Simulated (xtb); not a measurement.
# C2H3GaO2 (SMILES OC#C[O][GaH2]) at GFN1-xTB

Aim: the energy change on altering one bond length of C2H3GaO2 at GFN1-xTB, from 2 runs. 

Program for the calculation: xtb 6.7.1.

16 further runs of the same task are left out: 16 set aside as unsound or not needed.

## (1) The system as given

C2H3GaO2: 8 atoms, total charge 0, spin state singlet. SMILES: `OC#C[O][GaH2]`. Geometry: a GFN2-xTB relaxation, a rough one for these elements and not checked as a minimum.

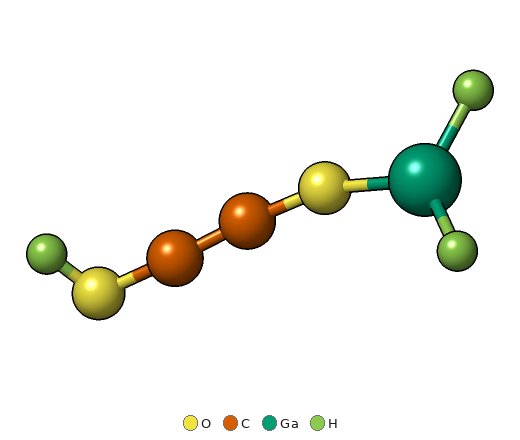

The structure, seen from a chosen angle (oxygen yellow, carbon orange, gallium teal, hydrogen green).

## (2) Energy and forces at GFN1-xTB

Input file mol.coord:

```
$coord
      2.876446620599      2.587394112576      4.415855316242  o
      1.609064000596      1.453180492576      2.596427003452  c
      0.642903724859      0.028024638428      1.119832804192  c
     -0.530068177958     -1.134289209045     -0.713390509307  o
     -1.757747652082     -1.715814629376     -3.676462175459  ga
      1.764890816833      2.997445784359      5.802252887573  h
     -1.602771212601      0.124948691360     -5.968227533099  h
     -3.002699222985     -4.340870983617     -3.576287793593  h
$end
```

Started as:

```console
$ xtb mol.coord --grad --chrg 0 --gfn 1 > run.log
```

Standard output:

```text
* xtb version 6.7.1
[...]
          :  # basis functions                  32          :
[...]
          :  # electrons                        26          :
[...]
          :  Hamiltonian                  GFN1-xTB          :
[...]
          :  net charge                          0          :
          :  unpaired electrons                  0          :
[...]
   *** convergence criteria satisfied after 10 iterations ***
[...]
         ::                     SUMMARY                     ::
         :::::::::::::::::::::::::::::::::::::::::::::::::::::
         :: total energy             -16.510554002413 Eh    ::
         :: gradient norm              0.040475236754 Eh/a0 ::
         :: HOMO-LUMO gap              5.203769042083 eV    ::
         ::.................................................::
         :: SCC energy               -16.693267385845 Eh    ::
         :: -> electrostatic           0.070334145523 Eh    ::
         :: repulsion energy           0.184612137635 Eh    ::
         :: dispersion energy         -0.001898754204 Eh    ::
         :: halogen bond corr.         0.000000000000 Eh    ::
         :: add. restraining           0.000000000000 Eh    ::
         :: total charge              -0.000000000000 e     ::
         :::::::::::::::::::::::::::::::::::::::::::::::::::::
[...]
        13        2.0000           -0.3825320             -10.4092 (HOMO)
        14                         -0.1912970              -5.2055 (LUMO)
[...]
     #   Z sym  total        # sym  WBO       # sym  WBO       # sym  WBO
 ---------------------------------------------------------------------------
     1   8 o    2.052 --     2 c    1.057     6 h    0.854     3 c    0.127
     2   6 c    3.881 --     3 c    2.608     1 o    1.057     4 o    0.157
     3   6 c    3.901 --     2 c    2.608     4 o    1.087     1 o    0.127
     4   8 o    2.317 --     3 c    1.087     5 ga   1.008     2 c    0.157
     5  31 ga   2.877 --     4 o    1.008     8 h    0.895     7 h    0.889
     6   1 h    0.885 --     1 o    0.854
     7   1 h    0.997 --     5 ga   0.889
     8   1 h    0.997 --     5 ga   0.895
 ---------------------------------------------------------------------------
[...]
          | TOTAL ENERGY              -16.510554002413 Eh   |
          | GRADIENT NORM               0.040475236754 Eh/α |
          | HOMO-LUMO GAP               5.203769042083 eV   |
           -------------------------------------------------
[...]
```

Standard error:

```text
normal termination of xtb
```

Run time: 0.038 s. Hardware: 1 thread of Intel Xeon Platinum 8259CL at 2.50GHz (Skylake/Cascade Lake), shared host.

## (3) The distorted shape at the same level

Input file in.coord:

```
$coord angs
     1.6196150     1.4153570     2.5720070  O
     0.9489450     0.8151570     1.6092070  C
     0.4376750     0.0609970     0.8278270  C
    -0.1830350    -0.5540730    -0.1422730  O
    -0.9301600    -0.9079700    -1.9455000  Ga
     1.0314050     1.6323470     3.3056570  H
    -0.8481500     0.0661200    -3.1582500  H
    -1.5889600    -2.2970900    -1.8924900  H
$end
```

Started as:

```console
$ xtb --json --grad --gfn 1 -- in.coord > in.out
```

Standard output:

```text
* xtb version 6.7.1
[...]
          :  # basis functions                  32          :
[...]
          :  # electrons                        26          :
[...]
          :  Hamiltonian                  GFN1-xTB          :
[...]
          :  net charge                          0          :
          :  unpaired electrons                  0          :
[...]
   *** convergence criteria satisfied after 10 iterations ***
[...]
         ::                     SUMMARY                     ::
         :::::::::::::::::::::::::::::::::::::::::::::::::::::
         :: total energy             -16.503090077045 Eh    ::
         :: gradient norm              0.051326174474 Eh/a0 ::
         :: HOMO-LUMO gap              3.960920611885 eV    ::
         ::.................................................::
         :: SCC energy               -16.676686561109 Eh    ::
         :: -> electrostatic           0.077949698763 Eh    ::
         :: repulsion energy           0.175439287616 Eh    ::
         :: dispersion energy         -0.001842803552 Eh    ::
         :: halogen bond corr.         0.000000000000 Eh    ::
         :: add. restraining           0.000000000000 Eh    ::
         :: total charge               0.000000000000 e     ::
         :::::::::::::::::::::::::::::::::::::::::::::::::::::
[...]
        13        2.0000           -0.3708217             -10.0906 (HOMO)
        14                         -0.2252605              -6.1297 (LUMO)
[...]
     #   Z sym  total        # sym  WBO       # sym  WBO       # sym  WBO
 ---------------------------------------------------------------------------
     1   8 O    2.047 --     2 C    1.052     6 H    0.857     3 C    0.124
     2   6 C    3.873 --     3 C    2.595     1 O    1.052     4 O    0.167
     3   6 C    3.904 --     2 C    2.595     4 O    1.107     1 O    0.124
     4   8 O    2.256 --     3 C    1.107     5 Ga   0.923     2 C    0.167
     5  31 Ga   2.788 --     4 O    0.923     8 H    0.891     7 H    0.885
     6   1 H    0.889 --     1 O    0.857
     7   1 H    1.000 --     5 Ga   0.885
     8   1 H    0.999 --     5 Ga   0.891
 ---------------------------------------------------------------------------
[...]
          | TOTAL ENERGY              -16.503090077045 Eh   |
          | GRADIENT NORM               0.051326174474 Eh/α |
          | HOMO-LUMO GAP               3.960920611885 eV   |
           -------------------------------------------------
[...]
```

Standard error:

```text
normal termination of xtb
```

Wall time 0.038 s (1 thread of Intel Xeon Platinum 8259CL at 2.50GHz (Skylake/Cascade Lake), shared host).

## (4) Results

Level: GFN1-xTB.

| quantity | value |
| --- | --- |
| first shape: total energy | -16.51055 Eh |
| first shape: dipole moment | 2.36 D |
| first shape: HOMO energy | -10.41 eV |
| first shape: LUMO energy | -5.21 eV |
| first shape: HOMO–LUMO gap | 5.20 eV |
| first shape: dispersion energy | -4.99 kJ/mol |
| first shape: largest force on an atom | 1.525 eV/Å |
| distorted shape: total energy | -16.50309 Eh |
| distorted shape: dipole moment | 3.63 D |
| distorted shape: HOMO energy | -10.09 eV |
| distorted shape: LUMO energy | -6.13 eV |
| distorted shape: HOMO–LUMO gap | 3.96 eV |
| distorted shape: dispersion energy | -4.84 kJ/mol |
| distorted shape: largest force on an atom | 1.907 eV/Å |
| energy change with the O4–Ga5 bond stretched from 1.725 to 1.984 Å | 0.203 eV |

**Reading.** With the O4–Ga5 bond stretched from 1.725 to 1.984 Å the energy rises by 0.20 eV (19.6 kJ/mol). The first shape isn't relaxed at this level, so the change isn't measured from a minimum. The largest force (first shape) is 1.52 eV/Å: the shape isn't a stationary point for this species at this level.
